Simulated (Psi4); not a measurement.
# C2HCl2F (SMILES FC=C(Cl)Cl): levels of theory compared

We compute a comparison of 6 runs (CAM-B3LYP/6-31G*, M06-2X/6-31G*, M06-L/6-31G*, PBE0/6-31G*, TPSS/6-31G*, r2SCAN/6-31G*) of C2HCl2F. 

The results are computed with Psi4 1.11.

## Step 1: Starting point

C2HCl2F: 6 atoms, total charge 0, spin state singlet. SMILES: `FC=C(Cl)Cl`. The C3–Cl5 distance was set to 3.080 Å, away from the relaxed value. At this shape a bond of the SMILES string is far longer than usual.

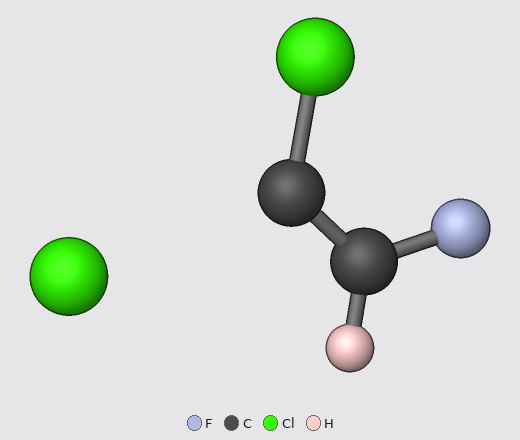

The structure, seen from a chosen angle (fluorine light blue, carbon dark grey, chlorine green, hydrogen pink).

## Step 2: Energy and forces at CAM-B3LYP/6-31G(d) (spherical functions) (run 1)

input.inp

```
memory 2200 mb

molecule m {
  0 1
  F      0.72935114    -5.24324733     2.59663676
  C      0.66379654    -2.84361641     1.88328405
  C     -0.44105074    -2.12986685    -0.25029234
  Cl    -1.86441135    -4.21075767    -2.25173907
  Cl    -0.50948906     3.48709272    -1.77037102
  H      1.57392643    -1.54185967     3.17045210
  units au
  symmetry c1
  no_reorient
  no_com
}

set basis 6-31G*
set puream true
set e_convergence 1e-09
set d_convergence 1e-08
set scf_type pk
set dft_radial_points 99
set dft_spherical_points 590

result, w = gradient('cam-b3lyp', return_wfn=True)
oeprop(w, 'MULLIKEN_CHARGES', 'WIBERG_LOWDIN_INDICES', 'LOWDIN_CHARGES', title='CAM-B3LYP')
```

Launch:

```console
psi4 input.inp input.out -n 1
```

input.out:

```text
[...]
  Running in c1 symmetry.
[...]
  Nuclear repulsion =  222.840122985682854
[...]
  Multiplicity = 1
[...]
  Nalpha       = 28
  Nbeta        = 28
[...]
    Number of basis functions: 80
[...]
   @RKS iter   1: -1096.61132744291081   -4.18469e-01   5.18954e-03 ADIIS/DIIS
[...]
   @RKS iter  15: -1096.76640128250369   -2.88765e-11   9.36366e-09 DIIS
[...]
    Orbital Energies [Eh]
    ---------------------
    Doubly Occupied:
       1A   -101.685854     2A   -101.586175     3A    -24.837961
       4A    -10.424338     5A    -10.409484     6A     -9.616861
       7A     -9.512244     8A     -7.381567     9A     -7.372104
      10A     -7.369971    11A     -7.278287    12A     -7.266585
      13A     -7.266516    14A     -1.364280    15A     -1.026834
      16A     -0.884359    17A     -0.836209    18A     -0.710129
      19A     -0.649221    20A     -0.605189    21A     -0.589760
      22A     -0.499106    23A     -0.488192    24A     -0.474893
      25A     -0.364426    26A     -0.355344    27A     -0.351649
      28A     -0.350184
[...]
  @RKS Final Energy: -1096.76640128250369
   => Energetics <=
    Nuclear Repulsion Energy =            222.8401229856828536
    One-Electron Energy =               -1955.2858439264548451
    Two-Electron Energy =                 694.7739027193138099
    DFT Exchange-Correlation Energy =     -59.0945830610456611
    Empirical Dispersion Energy =           0.0000000000000000
    VV10 Nonlocal Energy =                  0.0000000000000000
    Total Energy =                      -1096.7664012825036934
[...]
 Multipole Moments:
 ------------------------------------------------------------------------------------
     Multipole            Electronic (a.u.)      Nuclear  (a.u.)        Total (a.u.)
 ------------------------------------------------------------------------------------
 L = 1.  Multiply by 2.5417464519 to convert [e a0] to [Debye]
 Dipole X            :         31.0364757          -30.8817455            0.1547302
 Dipole Y            :         89.4437684          -90.8742893           -1.4305209
 Dipole Z            :         32.6679975          -32.0377383            0.6302591
 Magnitude           :                                                    1.5708463
[...]
  -Total Gradient:
     Atom            X                  Y                   Z
    ------   -----------------  -----------------  -----------------
       1        0.001976580979     0.001676397102     0.003079504239
       2       -0.003767553111    -0.031185328071     0.001095749681
       3        0.010285936980     0.016647125470     0.014063887095
       4       -0.007003238933    -0.029225336482    -0.005117743291
       5       -0.001036721838     0.042674742658    -0.012464668288
       6       -0.000455090554    -0.000580743737    -0.000658583830
[...]
  Mulliken Charges: (a.u.)
   Center  Symbol    Alpha    Beta     Spin     Total
       1     F     4.61847  4.61847  0.00000 -0.23693
       2     C     2.90199  2.90199  0.00000  0.19602
       3     C     3.02901  3.02901  0.00000 -0.05802
       4    CL     8.41367  8.41367  0.00000  0.17266
       5    CL     8.64259  8.64259  0.00000 -0.28517
       6     H     0.39427  0.39427  0.00000  0.21145
   Total alpha = 28.00000, Total beta = 28.00000, Total charge = -0.00000
  Lowdin Charges: (a.u.)
   Center  Symbol    Alpha    Beta     Spin     Total
[...]
```

Wall time 20 s (1 thread of Intel Xeon Platinum 8488C (Sapphire Rapids), shared host); peak memory 0.9 GiB.

## Step 3: Energy and forces at M06-2X/6-31G(d) (spherical functions) (run 2)

input.inp

```
memory 2.2 GB

molecule {
  0 1
  F      0.72935114    -5.24324733     2.59663676
  C      0.66379654    -2.84361641     1.88328405
  C     -0.44105074    -2.12986685    -0.25029234
  Cl    -1.86441135    -4.21075767    -2.25173907
  Cl    -0.50948906     3.48709272    -1.77037102
  H      1.57392643    -1.54185967     3.17045210
  units bohr
  symmetry c1
  no_reorient
  no_com
}

set {
  puream true
  e_convergence 1e-09
  d_convergence 1e-08
  scf_type pk
  dft_radial_points 99
  dft_spherical_points 590
}

E, wfn = gradient("m06-2x/6-31G*", return_wfn=True)
oeprop(wfn, "WIBERG_LOWDIN_INDICES", "MULLIKEN_CHARGES", "DIPOLE")
print_variables()
```

Launch:

```console
psi4 -i input.inp -o input.out -n 1
```

input.out:

```text
[...]
  Running in c1 symmetry.
[...]
  Nuclear repulsion =  222.840122985682854
[...]
  Multiplicity = 1
[...]
  Nalpha       = 28
  Nbeta        = 28
[...]
    Number of basis functions: 80
[...]
   @RKS iter   1: -1096.54886399458314   -3.84239e-01   4.93877e-03 ADIIS/DIIS
[...]
   @RKS iter  15: -1096.70001430639536   -1.59162e-11   8.78035e-09 DIIS
[...]
    Orbital Energies [Eh]
    ---------------------
    Doubly Occupied:
       1A   -102.732116     2A   -102.636587     3A    -25.319790
       4A    -10.716505     5A    -10.696216     6A     -9.894417
       7A     -9.793872     8A     -7.616267     9A     -7.609999
      10A     -7.608515    11A     -7.516528    12A     -7.508663
      13A     -7.508613    14A     -1.425127    15A     -1.042733
      16A     -0.899746    17A     -0.852384    18A     -0.723100
      19A     -0.660296    20A     -0.611797    21A     -0.609209
      22A     -0.510368    23A     -0.490413    24A     -0.474482
      25A     -0.362403    26A     -0.354011    27A     -0.351916
      28A     -0.350277
[...]
  @RKS Final Energy: -1096.70001430639536
   => Energetics <=
    Nuclear Repulsion Energy =            222.8401229856828536
    One-Electron Energy =               -1955.2145015988025989
    Two-Electron Energy =                 672.7060568729299348
    DFT Exchange-Correlation Energy =     -37.0316925662055141
    Empirical Dispersion Energy =           0.0000000000000000
    VV10 Nonlocal Energy =                  0.0000000000000000
    Total Energy =                      -1096.7000143063951327
[...]
  -Total Gradient:
     Atom            X                  Y                   Z
    ------   -----------------  -----------------  -----------------
       1        0.002410888925     0.001730190816     0.003834871204
       2       -0.005126988243    -0.030279928732    -0.001536101931
       3        0.012094005869     0.014978519932     0.017679774314
       4       -0.008062961009    -0.030183241788    -0.006754909161
       5       -0.001065100773     0.044562329510    -0.012984988617
       6       -0.000261465598    -0.000848337317    -0.000249007226
[...]
 Multipole Moments:
 ------------------------------------------------------------------------------------
     Multipole            Electronic (a.u.)      Nuclear  (a.u.)        Total (a.u.)
 ------------------------------------------------------------------------------------
 L = 1.  Multiply by 2.5417464519 to convert [e a0] to [Debye]
 Dipole X            :         31.0297069          -30.8817455            0.1479614
 Dipole Y            :         89.5000459          -90.8742893           -1.3742435
 Dipole Z            :         32.6419993          -32.0377383            0.6042609
 Magnitude           :                                                    1.5084989
[...]
  Mulliken Charges: (a.u.)
   Center  Symbol    Alpha    Beta     Spin     Total
       1     F     4.63209  4.63209  0.00000 -0.26419
       2     C     2.89874  2.89874  0.00000  0.20252
       3     C     3.04051  3.04051  0.00000 -0.08101
       4    CL     8.40721  8.40721  0.00000  0.18558
       5    CL     8.63797  8.63797  0.00000 -0.27593
       6     H     0.38348  0.38348  0.00000  0.23304
   Total alpha = 28.00000, Total beta = 28.00000, Total charge =  0.00000
  Wiberg Bond Indices using Orthogonal Lowdin Orbitals:
[...]
```

It took 26 s on 1 thread of Intel Xeon Platinum 8488C (Sapphire Rapids), shared host; peak memory 1 GiB.

Run 3 isn't shown in full; the table further down has it.

## Step 4: Energy and gradient at PBE0/6-31G(d) (spherical functions) (run 4)

c2hcl2f.py

```python
import psi4

psi4.set_memory(2200000000)
psi4.set_num_threads(1)
psi4.set_output_file('c2hcl2f.out', False)

geom = psi4.geometry("""
0 1
F
C 1 1.325206
C 2 1.326354 1 121.79508
Cl 3 1.703412 2 122.69012 1 0.00382
Cl 3 3.0795 2 120.15842 1 -179.99564
H 2 1.081868 1 114.77961 3 -179.99981
units angstrom
symmetry c1
""")

options = {'puream': True, 'e_convergence': 1e-09, 'd_convergence': 1e-08, 'scf_type': 'pk', 'dft_radial_points': 99, 'dft_spherical_points': 590}
psi4.set_options(options)

e_tot = psi4.gradient("pbe0/6-31G*", molecule=geom)
print('gradient / Eh bohr^-1')
print(e_tot.np.round(6))
for k, v in sorted(psi4.core.scalar_variables().items()):
    print(f'{k:45s} {v:18.10f}')
```

Launch:

```console
python c2hcl2f.py
```

c2hcl2f.out:

```text
[...]
  Running in c1 symmetry.
[...]
  Nuclear repulsion =  222.840150411852647
[...]
  Multiplicity = 1
[...]
  Nalpha       = 28
  Nbeta        = 28
[...]
    Number of basis functions: 80
[...]
   @RKS iter   1: -1096.16769139673397   -2.71791e-01   5.40303e-03 DIIS/ADIIS
[...]
   @RKS iter  15: -1096.33029220224921   -3.86535e-12   2.41791e-09 DIIS
[...]
    Orbital Energies [Eh]
    ---------------------
    Doubly Occupied:
       1A   -101.786727     2A   -101.688226     3A    -24.850047
       4A    -10.394849     5A    -10.378571     6A     -9.615561
       7A     -9.512378     8A     -7.351015     9A     -7.342152
      10A     -7.339913    11A     -7.249301    12A     -7.237824
      13A     -7.237758    14A     -1.316323    15A     -0.967997
      16A     -0.825616    17A     -0.779766    18A     -0.654701
      19A     -0.593780    20A     -0.552370    21A     -0.532829
      22A     -0.444399    23A     -0.435130    24A     -0.424924
      25A     -0.319012    26A     -0.313791    27A     -0.302156
      28A     -0.300637
[...]
  @RKS Final Energy: -1096.33029220224921
   => Energetics <=
    Nuclear Repulsion Energy =            222.8401504118526475
    One-Electron Energy =               -1955.3223703423195730
    Two-Electron Energy =                 694.7427914897209575
    DFT Exchange-Correlation Energy =     -58.5908637615032575
    Empirical Dispersion Energy =           0.0000000000000000
    VV10 Nonlocal Energy =                  0.0000000000000000
    Total Energy =                      -1096.3302922022492112
[...]
 Multipole Moments:
 ------------------------------------------------------------------------------------
     Multipole            Electronic (a.u.)      Nuclear  (a.u.)        Total (a.u.)
 ------------------------------------------------------------------------------------
 L = 1.  Multiply by 2.5417464519 to convert [e a0] to [Debye]
 Dipole X            :          0.0000921            0.0000345            0.0001267
 Dipole Y            :         -1.8265519            2.0215725            0.1950206
 Dipole Z            :         -1.6117379            0.0956460           -1.5160919
 Magnitude           :                                                    1.5285836
[...]
  -Total Gradient:
     Atom            X                  Y                   Z
    ------   -----------------  -----------------  -----------------
       1       -0.000001021465     0.003321261362     0.000321482438
       2        0.000001221556    -0.012084002227    -0.025001577132
       3       -0.000001128880     0.028390323491     0.012758818466
       4        0.000002813383    -0.018515653474    -0.027316387506
       5       -0.000003108792     0.000123708189     0.040047714757
       6        0.000001223621    -0.001235077071    -0.000805910388
[...]
```

Standard output:

```text
gradient / Eh bohr^-1
[[-1.0000e-06  3.3210e-03  3.2100e-04]
 [ 1.0000e-06 -1.2084e-02 -2.5002e-02]
 [-1.0000e-06  2.8390e-02  1.2759e-02]
 [ 3.0000e-06 -1.8516e-02 -2.7316e-02]
 [-3.0000e-06  1.2400e-04  4.0048e-02]
 [ 1.0000e-06 -1.2350e-03 -8.0600e-04]]
CURRENT ENERGY                                  -1096.3302922022
CURRENT REFERENCE ENERGY                        -1096.3302922022
DD SOLVATION ENERGY                                 0.0000000000
DFT FUNCTIONAL TOTAL ENERGY                     -1096.3302922022
DFT TOTAL ENERGY                                -1096.3302922022
DFT VV10 ENERGY                                     0.0000000000
DFT XC ENERGY                                     -58.5908637615
GRID ELECTRONS ALPHA                               27.9999999651
GRID ELECTRONS BETA                                27.9999999651
GRID ELECTRONS TOTAL                               55.9999999302
NUCLEAR REPULSION ENERGY                          222.8401504119
ONE-ELECTRON ENERGY                             -1955.3223703423
PCM POLARIZATION ENERGY                             0.0000000000
PE ENERGY                                           0.0000000000
SCF ITERATION ENERGY                            -1096.3302922022
SCF ITERATIONS                                     15.0000000000
SCF TOTAL ENERGY                                -1096.3302922022
TWO-ELECTRON ENERGY                               694.7427914897
XC GRID RADIAL POINTS                              99.0000000000
XC GRID SPHERICAL POINTS                          590.0000000000
XC GRID TOTAL POINTS                           325836.0000000000
```

Wall time 15 s (1 thread of Intel Xeon Platinum 8488C (Sapphire Rapids), shared host); peak memory 0.86 GiB.

Run 5 isn't shown in full; the table further down has it.

## Step 5: A single-point energy at r2SCAN/6-31G(d) (spherical functions) (run 6)

c2hcl2f.dat

```
memory 2200 MB

molecule {
  0 1
  F      0.385956    -2.774607     1.374081
  C      0.351266    -1.504777     0.996591
  C     -0.233394    -1.127077    -0.132449
  Cl    -0.986604    -2.228237    -1.191569
  Cl    -0.269610     1.845290    -0.936840
  H      0.832886    -0.815917     1.677731
  symmetry c1
  no_reorient
  no_com
}

set {
  puream               true
  e_convergence        1e-09
  d_convergence        1e-08
  scf_type             pk
  dft_radial_points    99
  dft_spherical_points 590
}

result, w = energy("r2scan/6-31G*", return_wfn=True)
oeprop(w, "MULLIKEN_CHARGES", "WIBERG_LOWDIN_INDICES", "MAYER_INDICES", title="R2SCAN")
```

Launch:

```console
psi4 -n 1 c2hcl2f.dat c2hcl2f.out
```

c2hcl2f.out:

```text
[...]
  Running in c1 symmetry.
[...]
  Nuclear repulsion =  222.840122813510504
[...]
  Multiplicity = 1
[...]
  Nalpha       = 28
  Nbeta        = 28
[...]
    Number of basis functions: 80
[...]
   @RKS iter   1: -1096.47936263520273   -1.44567e-01   6.57960e-03 ADIIS/DIIS
[...]
   @RKS iter  16: -1096.68420001206732   -1.59162e-12   3.42629e-09 DIIS
[...]
    Orbital Energies [Eh]
    ---------------------
    Doubly Occupied:
       1A   -101.277359     2A   -101.176904     3A    -24.570759
       4A    -10.198958     5A    -10.188553     6A     -9.452341
       7A     -9.347316     8A     -7.198439     9A     -7.189251
      10A     -7.186624    11A     -7.095276    12A     -7.082752
      13A     -7.082678    14A     -1.244429    15A     -0.906930
      16A     -0.766346    17A     -0.721051    18A     -0.601008
      19A     -0.541421    20A     -0.505576    21A     -0.474595
      22A     -0.391910    23A     -0.390759    24A     -0.386367
      25A     -0.296572    26A     -0.274136    27A     -0.260740
      28A     -0.259334
[...]
  @RKS Final Energy: -1096.68420001206732
   => Energetics <=
    Nuclear Repulsion Energy =            222.8401228135105043
    One-Electron Energy =               -1955.2949259282413550
    Two-Electron Energy =                 713.6163421687001573
    DFT Exchange-Correlation Energy =     -77.8457390660366571
    Empirical Dispersion Energy =           0.0000000000000000
    VV10 Nonlocal Energy =                  0.0000000000000000
    Total Energy =                      -1096.6842000120673219
[...]
 Multipole Moments:
 ------------------------------------------------------------------------------------
     Multipole            Electronic (a.u.)      Nuclear  (a.u.)        Total (a.u.)
 ------------------------------------------------------------------------------------
 L = 1.  Multiply by 2.5417464519 to convert [e a0] to [Debye]
 Dipole X            :         31.0066920          -30.8817456            0.1249464
 Dipole Y            :         89.4447343          -90.8742894           -1.4295551
 Dipole Z            :         32.6150278          -32.0377383            0.5772895
 Magnitude           :                                                    1.5467716
[...]
  Mulliken Charges: (a.u.)
   Center  Symbol    Alpha    Beta     Spin     Total
       1     F     4.62061  4.62061  0.00000 -0.24121
       2     C     2.90851  2.90851  0.00000  0.18298
       3     C     3.05319  3.05319  0.00000 -0.10637
       4    CL     8.39778  8.39778  0.00000  0.20444
       5    CL     8.63387  8.63387  0.00000 -0.26774
       6     H     0.38605  0.38605  0.00000  0.22791
   Total alpha = 28.00000, Total beta = 28.00000, Total charge =  0.00000
  Mayer Bond Indices:
[...]
```

It took 26 s on 1 thread of Intel Xeon Platinum 8488C (Sapphire Rapids), shared host; peak memory 1 GiB.

## Step 6: Overview of the runs

```csv
run,level,task,energy (Eh),dipole moment (D),HOMO energy (eV),LUMO energy (eV),wall time
1,CAM-B3LYP/6-31G* (spherical functions),gradient,-1096.766401,3.99,-9.53,-4.88,20 s
2,M06-2X/6-31G* (spherical functions),gradient,-1096.700014,3.83,-9.53,-5.16,26 s
3,M06-L/6-31G* (spherical functions),energy,-1096.799910,4.06,-7.02,-6.56,27 s
4,PBE0/6-31G* (spherical functions),gradient,-1096.330292,3.89,-8.18,-5.87,15 s
5,TPSS/6-31G* (spherical functions),gradient,-1096.901731,3.85,-6.81,-6.37,36 s
6,r2SCAN/6-31G* (spherical functions),energy,-1096.684200,3.93,-7.06,-6.55,26 s
```

## Step 7: Summary of results

| quantity | value |
| --- | --- |
| run 6: total energy | -1096.68420 Eh |
| run 6: dipole moment | 3.93 D |
| run 6: HOMO energy | -7.06 eV |
| run 6: LUMO energy | -6.55 eV |
| run 6: HOMO–LUMO gap | 0.51 eV |

**Reading.** The dipole moment (its size) runs from 3.83 D (M06-2X/6-31G*) to 4.06 D (M06-L/6-31G*). The HOMO–LUMO gap runs from 0.44 eV (TPSS/6-31G*) to 4.65 eV (CAM-B3LYP/6-31G*). Totals of different functionals can't be ranked against each other. In runs 1, 2, 3, 4, 5, 6 a closed-shell determinant meets a far-stretched bond, which it describes badly. All runs together took 2.5 min, the longest 36 s.
